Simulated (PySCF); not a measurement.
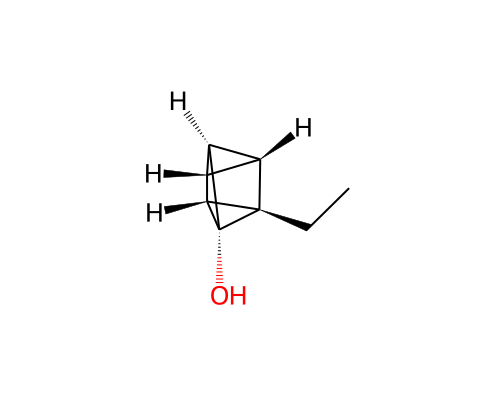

2D structure.

Transcribe the drawing into SMILES.

Answer. CC[C@@]12[C@@H]3[C@H]4[C@@H]3[C@]1(O)[C@H]42

Give the formula, hydrogens included.

Answer. C8H10O.

An optimisation with GFN2-xTB gave a structure of which point group?

Answer. C1.

The parts below concern this one geometry. Atoms keep their numbers from picture to picture. Computed geometry: GFN2-xTB optimisation. No frequency run is at hand to confirm it as a minimum.

Geometry

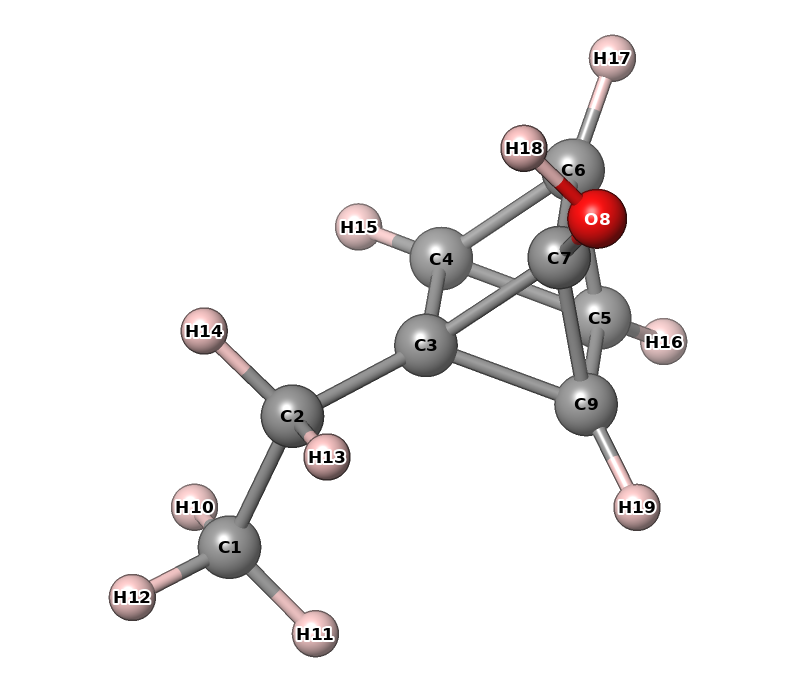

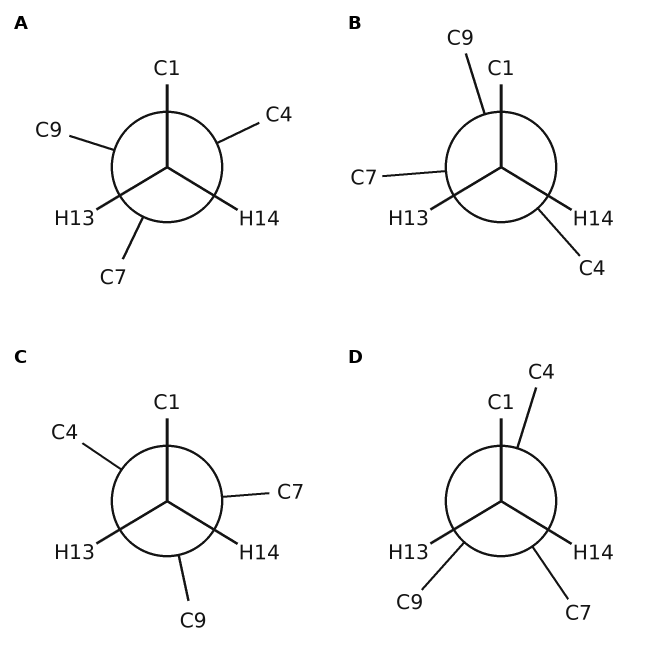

Depth is shown by fading: the farther an atom, the more it takes the colour of the background. Bonds that would overlap in a projection are set slightly apart. No frequency run is at hand to confirm it as a minimum.

Which Newman projection shows the view along C2–C3, with C2 in front?

Answer. A. The torsion angle C1–C2–C3–C4 is 64°, synclinal (gauche).

NMR shielding

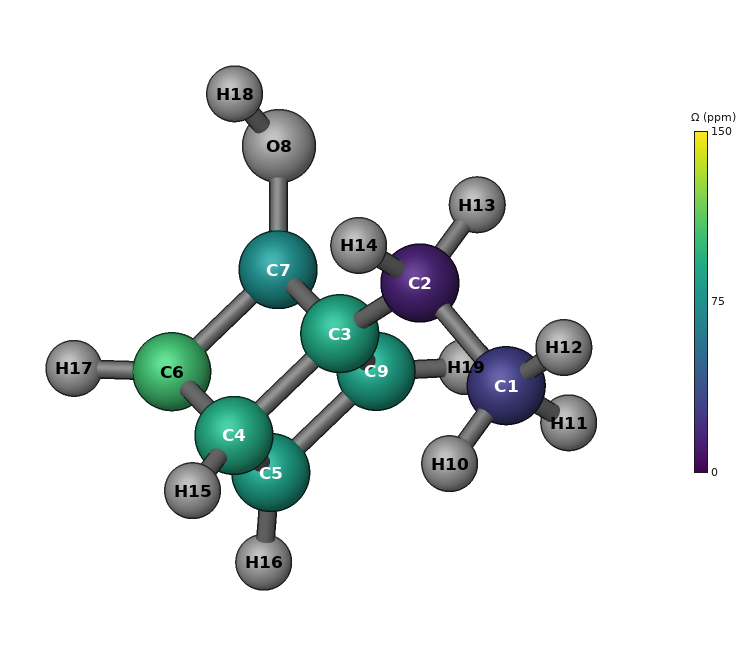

The C atoms are coloured by the span of their shielding tensor. No frequency run is at hand to confirm it as a minimum. Method: GIAO PBE0/pcSseg-1 NMR shielding, non-relativistic, gas phase (PySCF 2.14.0). Principal shieldings σ11 ≤ σ22 ≤ σ33, span Ω = σ33 − σ11, skew κ = 3(σiso − σ22)/Ω.

Which C atom has the most anisotropic shielding?

Answer. C6, with a span of 105 ppm.

Give the shielding tensors of the C atoms.

| atom | σ11 | σ22 | σ33 | σiso | Ω | κ |
| --- | --- | --- | --- | --- | --- | --- |
| C1 | 158.5 | 172.3 | 186.4 | 172.4 | 27.9 | 0.01 |
| C2 | 159.0 | 163.1 | 173.5 | 165.2 | 14.5 | 0.43 |
| C3 | 95.8 | 118.4 | 185.9 | 133.4 | 90.1 | 0.50 |
| C4 | 124.5 | 142.3 | 216.9 | 161.2 | 92.4 | 0.62 |
| C5 | 131.3 | 145.8 | 216.6 | 164.6 | 85.3 | 0.66 |
| C6 | 110.7 | 115.5 | 215.2 | 147.1 | 104.5 | 0.91 |
| C7 | 83.0 | 90.2 | 157.1 | 110.1 | 74.1 | 0.80 |
| C9 | 111.8 | 131.9 | 198.3 | 147.4 | 86.5 | 0.54 |

Shieldings and span in ppm.

Electronic properties

No frequency run is at hand to confirm it as a minimum. Properties computed with PBE0/pcSseg-1, gas phase (PySCF 2.14.0).

What is the dipole moment?

Answer. 1.56 D.

What is the LUMO energy (Kohn–Sham orbital)?

Answer. 1.25 eV.

What is the HOMO energy (Kohn–Sham orbital)?

Answer. −6.23 eV.

Charges

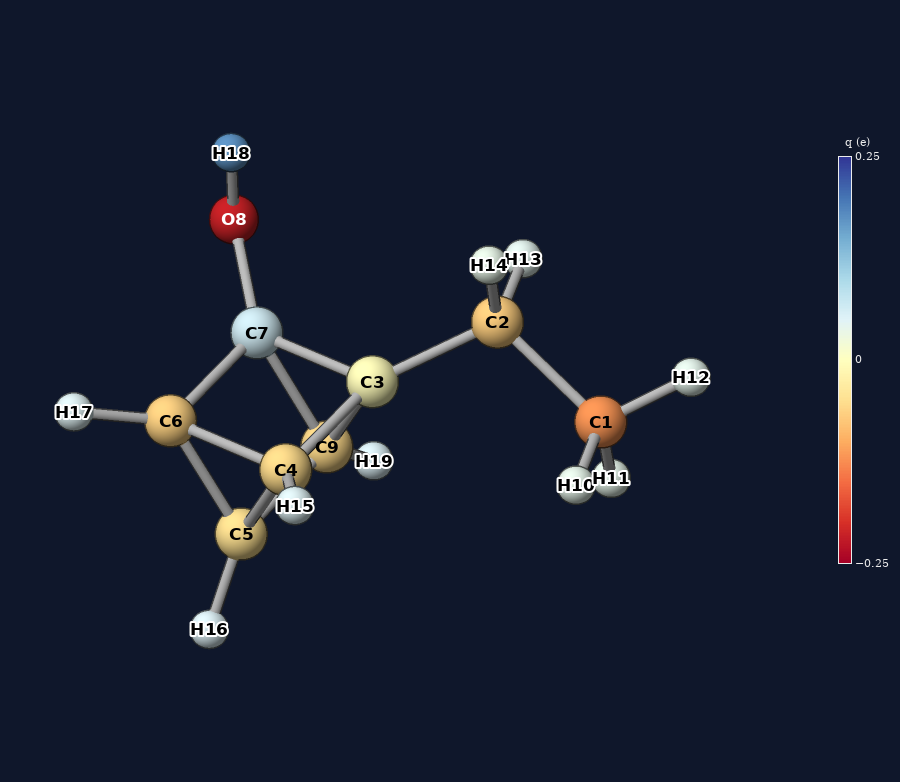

Atoms are coloured by their Hirshfeld charges. No frequency run is at hand to confirm it as a minimum. Properties computed with PBE0/pcSseg-1, gas phase (PySCF 2.14.0).

Which atom carries the highest charge (most positive or least negative)?

Answer. H18 (0.17 e).

And the lowest?

Answer. O8 (−0.21 e).

Give the Hirshfeld charges atom by atom.

| atom | value (e) |
| --- | --- |
| C1 | −0.12 |
| C2 | −0.07 |
| C3 | 0.00 |
| C4 | −0.05 |
| C5 | −0.05 |
| C6 | −0.06 |
| C7 | 0.06 |
| O8 | −0.21 |
| C9 | −0.06 |
| H10 | 0.04 |
| H11 | 0.04 |
| H12 | 0.04 |
| H13 | 0.04 |
| H14 | 0.04 |
| H15 | 0.05 |
| H16 | 0.05 |
| H17 | 0.05 |
| H18 | 0.17 |
| H19 | 0.05 |

The PBE0/pcSseg-1 NMR shielding run behind this (19 atoms in its input) took 49 s on one thread (processor not recorded).
